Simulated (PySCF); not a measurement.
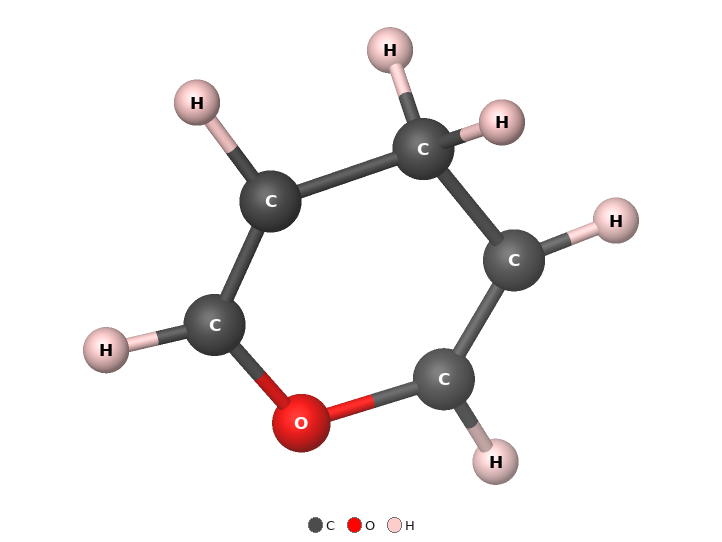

Geometry: a frame of a GFN2-xTB molecular-dynamics simulation, not a minimum. Level of theory: PBE0/def2-SVPD, gas phase (PySCF 2.14.0). Excitations: vertical, linear response.

Estimate the dipole moment.

1.23 D.

What is the HOMO energy (Kohn–Sham orbital)?

−6.19 eV.

What is the brightest of the 5 lowest singlets?

6.78 eV.

Give the lowest vertical singlet excitation at this level.

5.00 eV.

Time and hardware: the TDDFT PBE0/def2-SVPD run behind this (12 atoms in its input) took 37 s on one thread (processor not recorded).
